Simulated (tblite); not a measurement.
**Run report: CH$_{8}$Al$_{3}$N$_{3}$, geometry relaxation**

CH$_{8}$Al$_{3}$N$_{3}$, SMILES [CH3][Al]1[NH][AlH][NH][AlH][NH]1, computed with GFN2-xTB geometry optimisation, gas phase (tblite 0.8.0).

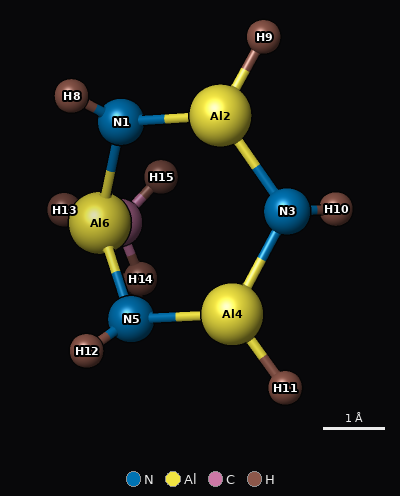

Figure 1. The structure as given in the input (ball-and-stick view, seen at a tilt; atoms are numbered from 1 in the order of the input). Sticks mark near contacts. Bond lengths as drawn: Al–C 1.93 Å, Al–H 1.48 to 1.50 Å, Al–N 1.91 to 1.94 Å, C–H 1.04 to 1.06 Å and H–N 1.01 to 1.02 Å.

## The input
```
{"job": {"kind": "relax", "xc": "GFN2-xTB", "basis": "xTB"}, "charge": 0, "multiplicity": 1}
N     -1.837229    -0.257424     1.681799
Al    -0.844266     1.342826     2.056985
N      0.601220     1.729210     0.838363
Al     1.635645     0.231713     0.206934
N      0.623265    -1.383839    -0.139050
Al    -1.262359    -1.283083     0.150108
C     -2.357315    -1.101927    -1.434058
H     -2.114305    -0.817111     2.489562
H     -1.633902     2.507004     2.529429
H      0.408440     2.448240     0.135183
H      2.739753     0.553124    -0.751325
H      1.082803    -2.241595     0.138220
H     -3.071652    -1.868550    -1.462181
H     -1.747944    -1.148261    -2.275236
H     -2.861019    -0.171388    -1.407467
```

The first line tells a small driver script what to run in tblite; the rest is the geometry in Å.

Run on 1 CPU thread, shared host.

Launched with:
```bash
OMP_NUM_THREADS=1 python <driver script> task.json out
```

## The program's output
```
step      E/eV     max force
  0    -496.80281    3.018
  1    -497.32500    2.190
  2    -497.91947    1.137
  3    -498.03637    1.066
  4    -498.21965    0.644
  5    -498.27170    0.530
  6    -498.29106    0.476
  7    -498.32231    0.636
  8    -498.36210    0.898
  9    -498.40661    0.943
 10    -498.44827    0.543
 11    -498.46825    0.299
 12    -498.48031    0.293
 13    -498.49282    0.293
 14    -498.49986    0.327
 15    -498.50555    0.306
 16    -498.50813    0.147
 17    -498.51258    0.141
 18    -498.51511    0.217
 19    -498.51855    0.228
 20    -498.52061    0.143
 21    -498.52203    0.069
 22    -498.52289    0.071
 23    -498.52359    0.097
 24    -498.52439    0.095
 25    -498.52542    0.084
 26    -498.52648    0.104
 27    -498.52744    0.101
 28    -498.52839    0.104
 29    -498.52952    0.135
 30    -498.53105    0.176
 31    -498.53324    0.193
 32    -498.53582    0.159
 33    -498.53804    0.117
 34    -498.53970    0.090
 35    -498.54101    0.092
 36    -498.54220    0.094
 37    -498.54367    0.127
 38    -498.54578    0.142
 39    -498.54888    0.144
 40    -498.55312    0.186
 41    -498.55762    0.167
 42    -498.56077    0.180
 43    -498.55299    0.531
 44    -498.56396    0.106
 45    -498.56559    0.117
 46    -498.57726    0.243
 47    -498.58500    0.195
 48    -498.59727    0.335
 49    -498.60527    0.284
 50    -498.61927    0.336
 51    -498.62772    0.459
 52    -498.64106    0.381
 53    -498.65481    0.423
 54    -498.67090    0.308
 55    -498.68368    0.651
 56    -498.70251    0.231
 57    -498.71098    0.266
 58    -498.71598    0.312
 59    -498.72427    0.434
 60    -498.72825    0.202
 61    -498.73180    0.129
 62    -498.73436    0.096
 63    -498.73649    0.110
 64    -498.73869    0.119
 65    -498.74102    0.143
 66    -498.74342    0.129
 67    -498.74554    0.115
 68    -498.74786    0.104
 69    -498.75034    0.126
 70    -498.75338    0.153
 71    -498.75702    0.167
 72    -498.76066    0.135
 73    -498.76293    0.109
 74    -498.76397    0.105
 75    -498.76483    0.102
 76    -498.76551    0.067
 77    -498.76618    0.073
 78    -498.76676    0.080
 79    -498.76733    0.074
 80    -498.76783    0.056
 81    -498.76831    0.046
 82    -498.76887    0.055
 83    -498.76946    0.051
 84    -498.76995    0.051
 85    -498.77034    0.041
 86    -498.77071    0.061
 87    -498.77108    0.033
 88    -498.77142    0.048
 89    -498.77171    0.038
 90    -498.77204    0.053
 91    -498.77250    0.064
 92    -498.77306    0.058
 93    -498.77369    0.059
 94    -498.77440    0.067
 95    -498.77529    0.070
 96    -498.77644    0.072
 97    -498.77759    0.067
 98    -498.77844    0.084
 99    -498.77903    0.066
100    -498.77961    0.072
101    -498.78032    0.070
102    -498.78097    0.047
103    -498.78141    0.048
104    -498.78174    0.045
105    -498.78205    0.036
106    -498.78238    0.049
107    -498.78263    0.033
108    -498.78282    0.029
109    -498.78294    0.027
110    -498.78308    0.028
111    -498.78327    0.034
112    -498.78347    0.033
113    -498.78362    0.032
114    -498.78372    0.029
115    -498.78380    0.031
116    -498.78389    0.027
117    -498.78397    0.026
118    -498.78403    0.021
119    -498.78408    0.016
120    -498.78413    0.016
121    -498.78418    0.020
122    -498.78424    0.020
123    -498.78429    0.017
124    -498.78436    0.021
125    -498.78443    0.025
126    -498.78450    0.022
127    -498.78457    0.018
128    -498.78463    0.020
129    -498.78471    0.028
130    -498.78480    0.028
131    -498.78487    0.022
132    -498.78491    0.014
133    -498.78494    0.015
134    -498.78497    0.014
135    -498.78501    0.019
136    -498.78507    0.020
137    -498.78511    0.016
138    -498.78515    0.013
139    -498.78517    0.014
140    -498.78520    0.013
141    -498.78522    0.010
142    -498.78523    0.008
```

## Trajectory as extended XYZ (Å, eV, eV/Å), 15 of the 30 frames kept, from step=0 to step=142
```
15
Properties=species:S:1:pos:R:3:forces:R:3 step=0 energy=-496.80281
N    -1.8372   -0.2574    1.6818    1.5730  -0.0110  -0.1380
Al   -0.8443    1.3428    2.0570    0.0030  -1.1470  -2.7920
N     0.6012    1.7292    0.8384   -0.0990  -1.6120   0.8170
Al    1.6356    0.2317    0.2069   -2.8920   0.1490  -0.6600
N     0.6233   -1.3838   -0.1390   -0.2350   1.2720   1.1400
Al   -1.2624   -1.2831    0.1501    1.7280   1.7870   1.4590
C    -2.3573   -1.1019   -1.4341    0.0500  -0.0820   1.0910
H    -2.1143   -0.8171    2.4896   -0.2350   0.1020   0.0040
H    -1.6339    2.5070    2.5294   -0.1340   0.4300   0.6380
H     0.4084    2.4482    0.1352    0.2030  -0.2240   0.4310
H     2.7398    0.5531   -0.7513    0.6320  -0.0430   0.0610
H     1.0828   -2.2416    0.1382    0.2060  -0.3650  -0.1450
H    -3.0717   -1.8686   -1.4622   -1.2120  -1.0860  -0.3180
H    -1.7479   -1.1483   -2.2752    0.9590  -0.1090  -1.5820
H    -2.8610   -0.1714   -1.4075   -0.5500   0.9400  -0.0060
15
Properties=species:S:1:pos:R:3:forces:R:3 step=10 energy=-498.44827
N    -1.6308   -0.3614    1.7929   -0.1900  -0.0110   0.0030
Al   -1.0029    1.3275    1.8141    0.2500   0.0230  -0.1890
N     0.4365    1.5773    0.7145   -0.1280   0.1830  -0.3170
Al    1.4434    0.2303   -0.0054   -0.1680   0.1810   0.1020
N     0.6497   -1.3864    0.1083    0.0710  -0.1010  -0.1510
Al   -1.1597   -1.1190    0.1948    0.3560   0.1030   0.3960
C    -2.3374   -1.0901   -1.4104   -0.0690  -0.0100  -0.1440
H    -2.2437   -0.7447    2.5102    0.0130   0.0470  -0.1230
H    -1.5666    2.5198    2.6026    0.0660  -0.1310  -0.0560
H     0.5720    2.5202    0.3210    0.0600  -0.3490   0.3060
H     2.7947    0.5618   -0.6708   -0.1770  -0.0560   0.1210
H     1.1477   -2.2707    0.0075   -0.1080   0.1400  -0.0530
H    -3.0726   -1.9005   -1.4331    0.0430   0.0280   0.0750
H    -1.7589   -1.1702   -2.3389   -0.0730   0.0480   0.0880
H    -2.9104   -0.1549   -1.4500    0.0540  -0.0950  -0.0570
15
Properties=species:S:1:pos:R:3:forces:R:3 step=20 energy=-498.52061
N    -1.6716   -0.3530    1.7846   -0.0290   0.0060   0.0480
Al   -1.0011    1.3145    1.7692   -0.0500   0.0260  -0.0290
N     0.3613    1.5820    0.6101    0.0820   0.1170   0.0000
Al    1.3975    0.2378   -0.0184    0.0110   0.0000  -0.0610
N     0.6547   -1.3976    0.0716    0.0650  -0.0110  -0.0080
Al   -1.1328   -1.1093    0.2241    0.0090  -0.0390   0.0100
C    -2.3132   -1.0842   -1.3847   -0.0170  -0.0160  -0.0100
H    -2.2984   -0.7194    2.4926   -0.0480   0.0020  -0.0150
H    -1.5149    2.4847    2.5908    0.0040   0.0440   0.0580
H     0.6505    2.5423    0.4176   -0.0180  -0.0900   0.0330
H     2.7599    0.5648   -0.6145    0.0330   0.0080   0.0240
H     1.1551   -2.2706   -0.0587   -0.0140  -0.0010  -0.0480
H    -3.0301   -1.9077   -1.3589   -0.0210  -0.0290   0.0120
H    -1.7529   -1.1787   -2.3170    0.0070  -0.0240  -0.0140
H    -2.9030   -0.1668   -1.4510   -0.0150   0.0080   0.0010
15
Properties=species:S:1:pos:R:3:forces:R:3 step=30 energy=-498.53105
N    -1.7065   -0.3286    1.7661    0.0380   0.0050   0.0420
Al   -1.0143    1.3328    1.7633    0.0550  -0.0150   0.0010
N     0.3793    1.5865    0.6330    0.0090   0.0060  -0.0260
Al    1.4072    0.2496   -0.0327   -0.0030   0.0120   0.0400
N     0.6613   -1.3883    0.0298    0.0560   0.0230   0.0420
Al   -1.1213   -1.1207    0.2414   -0.1000   0.0290  -0.1420
C    -2.3129   -1.1146   -1.3655   -0.0240  -0.0150  -0.0170
H    -2.3590   -0.6943    2.4510   -0.0370   0.0220   0.0050
H    -1.4867    2.4973    2.6201   -0.0150   0.0300   0.0240
H     0.6750    2.5450    0.4495    0.0020  -0.0310   0.0290
H     2.7892    0.5801   -0.5834    0.0050   0.0020   0.0030
H     1.1458   -2.2633   -0.1400    0.0170   0.0020  -0.0370
H    -3.0380   -1.9299   -1.3330   -0.0200  -0.0490   0.0220
H    -1.7607   -1.2179   -2.3009    0.0320  -0.0460  -0.0170
H    -2.8971   -0.1947   -1.4415   -0.0140   0.0250   0.0290
15
Properties=species:S:1:pos:R:3:forces:R:3 step=40 energy=-498.55312
N    -1.7123   -0.2726    1.7140   -0.0800  -0.0260   0.0920
Al   -0.9660    1.3605    1.8127    0.0550  -0.0280  -0.0820
N     0.4478    1.6037    0.7143    0.0230   0.0870   0.0150
Al    1.4603    0.2833    0.0128   -0.0910   0.0530   0.0480
N     0.6584   -1.3247   -0.0210    0.0870  -0.0920  -0.0410
Al   -1.1277   -1.1139    0.2156   -0.1010   0.0700  -0.1390
C    -2.3571   -1.2335   -1.3550    0.0150  -0.0470   0.0540
H    -2.5154   -0.5581    2.2690    0.0570  -0.0040   0.0010
H    -1.4091    2.5166    2.6930   -0.0400   0.0250   0.0690
H     0.7628    2.5610    0.5703    0.0420   0.0270   0.0340
H     2.8551    0.6211   -0.4793    0.0990  -0.0240  -0.0310
H     1.0990   -2.1585   -0.4012   -0.0010   0.0000   0.0430
H    -3.0911   -2.0355   -1.2465    0.0060   0.0150  -0.0080
H    -1.8182   -1.4081   -2.2905   -0.0990   0.0310   0.0400
H    -2.9252   -0.3024   -1.4509    0.0280  -0.0900  -0.0940
15
Properties=species:S:1:pos:R:3:forces:R:3 step=50 energy=-498.61927
N    -1.7146   -0.1305    1.5452    0.0110   0.0090  -0.1040
Al   -0.8492    1.4153    1.8633    0.1470   0.0740  -0.0270
N     0.6902    1.7650    0.9643   -0.0900   0.0230  -0.1400
Al    1.5287    0.3892    0.1273   -0.0400   0.1360   0.0050
N     0.6144   -1.1246   -0.2004   -0.1040  -0.0900  -0.0360
Al   -1.1790   -1.0024    0.0454   -0.1170  -0.1290  -0.0050
C    -2.4972   -1.4843   -1.3675    0.0820   0.0870  -0.0640
H    -2.6036   -0.3639    1.9805    0.0290   0.0440   0.0420
H    -1.3424    2.4215    2.8815   -0.0500   0.0940   0.1090
H     1.0350    2.7247    0.8561   -0.0460  -0.3020   0.1410
H     2.9733    0.5464   -0.2871    0.1920   0.0190  -0.0180
H     0.9973   -1.9421   -0.6742    0.0570   0.1420   0.0450
H    -3.2090   -2.2510   -1.0512    0.0390   0.0720  -0.0250
H    -2.0099   -1.8294   -2.2828   -0.0230  -0.0950   0.0460
H    -3.0728   -0.5949   -1.6431   -0.0850  -0.0820   0.0310
15
Properties=species:S:1:pos:R:3:forces:R:3 step=60 energy=-498.72825
N    -1.7811    0.1696    1.2172    0.0040   0.0090   0.0300
Al   -0.7617    1.5049    1.8859   -0.0600  -0.0360  -0.0240
N     0.8330    1.8477    1.1049   -0.0660  -0.1420   0.0120
Al    1.5862    0.5133    0.1409   -0.0320  -0.0630   0.0820
N     0.5228   -0.8075   -0.4964    0.0660   0.1170   0.0230
Al   -1.2659   -0.8702   -0.1802   -0.0330  -0.0970  -0.0920
C    -2.6043   -1.7998   -1.3350   -0.0400   0.0550  -0.0220
H    -2.7015   -0.0101    1.6193    0.0520   0.0670  -0.0320
H    -1.1859    2.2791    3.1305   -0.0200   0.0090   0.0110
H     1.3789    2.6557    1.3940    0.0220   0.0380  -0.0270
H     3.1114    0.4669    0.0459   -0.0190  -0.0330  -0.0760
H     0.9419   -1.5318   -1.0775   -0.0170   0.0240  -0.0330
H    -3.2712   -2.4468   -0.7565    0.0830   0.0260   0.0180
H    -2.1936   -2.4015   -2.1546    0.0030   0.1290   0.1550
H    -3.2479   -1.0305   -1.7810    0.0570  -0.1040  -0.0240
15
Properties=species:S:1:pos:R:3:forces:R:3 step=75 energy=-498.76483
N    -1.8191    0.3357    1.0629    0.0350  -0.0160  -0.0110
Al   -0.7582    1.5124    1.9236   -0.0170  -0.0080   0.0030
N     0.9110    1.7542    1.2767   -0.0200   0.0120   0.0000
Al    1.6044    0.4973    0.1797   -0.0060   0.0340  -0.0050
N     0.4790   -0.6383   -0.6635    0.0010   0.0700   0.0740
Al   -1.2967   -0.7493   -0.2971    0.0040  -0.0060  -0.0150
C    -2.6118   -1.8909   -1.2557    0.0620   0.0260  -0.0030
H    -2.7889    0.2422    1.3576   -0.0410   0.0140   0.0210
H    -1.1974    2.2053    3.2125   -0.0150   0.0070  -0.0170
H     1.4707    2.5444    1.5905    0.0330  -0.0280   0.0190
H     3.1207    0.3508    0.0630   -0.0050  -0.0170  -0.0300
H     0.8907   -1.2466   -1.3675   -0.0390  -0.0700  -0.0520
H    -3.1917   -2.4843   -0.5462   -0.0460   0.0070   0.0260
H    -2.1272   -2.5902   -1.9384    0.0310  -0.0110  -0.0440
H    -3.3245   -1.3039   -1.8407    0.0220  -0.0140   0.0340
15
Properties=species:S:1:pos:R:3:forces:R:3 step=85 energy=-498.77034
N    -1.8375    0.3629    1.0434    0.0110   0.0050  -0.0070
Al   -0.7676    1.5137    1.9253    0.0060   0.0180   0.0010
N     0.9103    1.7367    1.2943    0.0310  -0.0250  -0.0050
Al    1.6062    0.5087    0.1651    0.0060  -0.0400  -0.0070
N     0.4697   -0.6019   -0.6916   -0.0170   0.0320   0.0100
Al   -1.2983   -0.7258   -0.3050   -0.0040   0.0020   0.0070
C    -2.5839   -1.9144   -1.2364   -0.0010  -0.0020   0.0170
H    -2.8182    0.3058    1.3110   -0.0270  -0.0110   0.0150
H    -1.2110    2.2079    3.2113   -0.0140   0.0080  -0.0110
H     1.5047    2.4765    1.6617    0.0160   0.0190   0.0300
H     3.1209    0.3345    0.0442   -0.0240   0.0230  -0.0190
H     0.8309   -1.2050   -1.4284    0.0160  -0.0180  -0.0040
H    -3.1618   -2.4850   -0.5054   -0.0150  -0.0160  -0.0050
H    -2.0990   -2.6297   -1.9032    0.0050   0.0110  -0.0100
H    -3.3042   -1.3459   -1.8289    0.0090  -0.0070  -0.0130
15
Properties=species:S:1:pos:R:3:forces:R:3 step=95 energy=-498.77529
N    -1.8484    0.3792    1.0579   -0.0260  -0.0050  -0.0210
Al   -0.7653    1.5276    1.9251   -0.0280  -0.0250   0.0380
N     0.9357    1.6824    1.3404    0.0350   0.0440   0.0020
Al    1.6099    0.4984    0.1517    0.0210  -0.0280  -0.0150
N     0.4432   -0.5890   -0.6945    0.0590   0.0070   0.0150
Al   -1.3168   -0.7225   -0.2774    0.0220  -0.0280  -0.0600
C    -2.5685   -1.9325   -1.2269   -0.0040   0.0320   0.0020
H    -2.8325    0.3374    1.3160   -0.0200   0.0030   0.0320
H    -1.2507    2.2666    3.1683    0.0110   0.0410   0.0050
H     1.5325    2.4105    1.7296    0.0210  -0.0190   0.0100
H     3.1248    0.3739   -0.0439   -0.0680   0.0150  -0.0100
H     0.7893   -1.1970   -1.4355    0.0030   0.0020   0.0110
H    -3.1685   -2.5144   -0.5223    0.0210  -0.0150  -0.0540
H    -2.0550   -2.6271   -1.8962   -0.0270   0.0000   0.0510
H    -3.2685   -1.3545   -1.8350   -0.0220  -0.0230  -0.0060
15
Properties=species:S:1:pos:R:3:forces:R:3 step=105 energy=-498.78205
N    -1.8583    0.3808    1.0806    0.0090  -0.0030   0.0150
Al   -0.7586    1.5299    1.9328   -0.0110   0.0300  -0.0040
N     0.9666    1.6368    1.4021   -0.0040  -0.0110   0.0080
Al    1.5987    0.5012    0.1448    0.0100  -0.0190  -0.0050
N     0.4238   -0.6038   -0.6625    0.0140   0.0090  -0.0010
Al   -1.3406   -0.7293   -0.2554   -0.0050  -0.0060  -0.0350
C    -2.5663   -1.9386   -1.2418    0.0090   0.0030  -0.0160
H    -2.8353    0.3602    1.3701    0.0020  -0.0170  -0.0110
H    -1.2796    2.3831    3.0854    0.0100   0.0170   0.0200
H     1.5955    2.3095    1.8385   -0.0150  -0.0110   0.0020
H     3.0905    0.4536   -0.1810   -0.0070   0.0110  -0.0040
H     0.7668   -1.2043   -1.4110    0.0030  -0.0050   0.0080
H    -3.1777   -2.5534   -0.5784   -0.0040   0.0100   0.0180
H    -2.0079   -2.6146   -1.8946   -0.0170   0.0140   0.0010
H    -3.2564   -1.3722   -1.8722    0.0050  -0.0220   0.0030
15
Properties=species:S:1:pos:R:3:forces:R:3 step=115 energy=-498.78380
N    -1.8629    0.3975    1.0708    0.0080  -0.0110  -0.0040
Al   -0.7667    1.5405    1.9380    0.0010  -0.0010  -0.0100
N     0.9662    1.6050    1.4263   -0.0160  -0.0260   0.0030
Al    1.5959    0.4976    0.1437    0.0160   0.0120  -0.0070
N     0.4205   -0.5937   -0.6779   -0.0080   0.0040   0.0090
Al   -1.3436   -0.7128   -0.2689   -0.0010   0.0060  -0.0020
C    -2.5613   -1.9442   -1.2384   -0.0030   0.0080  -0.0050
H    -2.8428    0.3684    1.3501    0.0000  -0.0050  -0.0070
H    -1.2695    2.4235    3.0788   -0.0040  -0.0050  -0.0070
H     1.6032    2.2498    1.8902    0.0140   0.0190   0.0120
H     3.0811    0.4796   -0.2115    0.0020   0.0070   0.0030
H     0.7626   -1.1922   -1.4276    0.0040  -0.0120  -0.0070
H    -3.1642   -2.5485   -0.5569    0.0020   0.0010  -0.0020
H    -1.9979   -2.6280   -1.8781   -0.0080  -0.0020   0.0150
H    -3.2595   -1.4035   -1.8812   -0.0050   0.0050   0.0080
15
Properties=species:S:1:pos:R:3:forces:R:3 step=125 energy=-498.78443
N    -1.8594    0.3859    1.0726    0.0070  -0.0040  -0.0080
Al   -0.7674    1.5340    1.9374    0.0050   0.0030  -0.0130
N     0.9690    1.5934    1.4369    0.0000  -0.0040  -0.0040
Al    1.6012    0.4993    0.1433    0.0090   0.0170   0.0100
N     0.4282   -0.5989   -0.6745   -0.0070   0.0020   0.0060
Al   -1.3376   -0.7156   -0.2727   -0.0070   0.0050   0.0160
C    -2.5671   -1.9375   -1.2391    0.0060   0.0140   0.0030
H    -2.8411    0.3514    1.3439   -0.0020   0.0020   0.0040
H    -1.2722    2.4355    3.0614   -0.0130  -0.0030   0.0040
H     1.5999    2.2488    1.8961   -0.0040  -0.0130  -0.0020
H     3.0847    0.5075   -0.2199   -0.0040  -0.0020  -0.0040
H     0.7673   -1.2073   -1.4176    0.0190  -0.0070  -0.0140
H    -3.1679   -2.5385   -0.5531   -0.0010  -0.0030   0.0020
H    -2.0092   -2.6243   -1.8796   -0.0090  -0.0130  -0.0040
H    -3.2672   -1.3947   -1.8778    0.0000   0.0040   0.0030
15
Properties=species:S:1:pos:R:3:forces:R:3 step=135 energy=-498.78501
N    -1.8598    0.3879    1.0598    0.0040  -0.0030  -0.0090
Al   -0.7703    1.5320    1.9307    0.0100  -0.0020  -0.0040
N     0.9720    1.5768    1.4508   -0.0030  -0.0090  -0.0070
Al    1.6069    0.5040    0.1411    0.0020   0.0140   0.0130
N     0.4358   -0.5929   -0.6815   -0.0040  -0.0070   0.0000
Al   -1.3305   -0.7144   -0.2816   -0.0140  -0.0020   0.0100
C    -2.5699   -1.9391   -1.2321    0.0050   0.0040   0.0020
H    -2.8420    0.3580    1.3300    0.0020  -0.0050  -0.0080
H    -1.2892    2.4399    3.0418   -0.0080   0.0100   0.0120
H     1.6072    2.2129    1.9299    0.0060   0.0070   0.0050
H     3.0871    0.5351   -0.2353   -0.0070  -0.0040  -0.0040
H     0.7814   -1.1988   -1.4240    0.0070  -0.0040  -0.0110
H    -3.1688   -2.5271   -0.5327   -0.0020   0.0060  -0.0050
H    -2.0269   -2.6394   -1.8707   -0.0030  -0.0040  -0.0040
H    -3.2717   -1.3958   -1.8691    0.0040  -0.0030   0.0090
15
Properties=species:S:1:pos:R:3:forces:R:3 step=142 energy=-498.78523
N    -1.8546    0.3819    1.0594    0.0040  -0.0020  -0.0050
Al   -0.7715    1.5317    1.9313   -0.0030  -0.0040  -0.0020
N     0.9718    1.5763    1.4542    0.0000   0.0030   0.0020
Al    1.6065    0.5047    0.1436    0.0000   0.0020   0.0000
N     0.4431   -0.6023   -0.6774   -0.0050  -0.0010   0.0000
Al   -1.3239   -0.7218   -0.2802    0.0020   0.0060   0.0050
C    -2.5714   -1.9361   -1.2316    0.0000   0.0010   0.0040
H    -2.8382    0.3482    1.3243    0.0050   0.0000  -0.0020
H    -1.2993    2.4432    3.0369    0.0020   0.0020   0.0020
H     1.6071    2.2151    1.9303   -0.0010  -0.0010   0.0010
H     3.0831    0.5440   -0.2438    0.0010   0.0000   0.0000
H     0.7930   -1.2033   -1.4222    0.0010  -0.0020   0.0000
H    -3.1729   -2.5192   -0.5306   -0.0030  -0.0060   0.0010
H    -2.0396   -2.6398   -1.8756   -0.0020  -0.0010  -0.0020
H    -3.2720   -1.3835   -1.8615    0.0010   0.0010  -0.0040
```

## Summary

| quantity | value |
| --- | --- |
| outcome | converged |
| total energy | −498.7852 eV |
| wall time | 2.3 s |
| peak memory | 0.17 GiB |

Hardware used: one thread of Arm Neoverse V1. The machine was shared with other jobs.
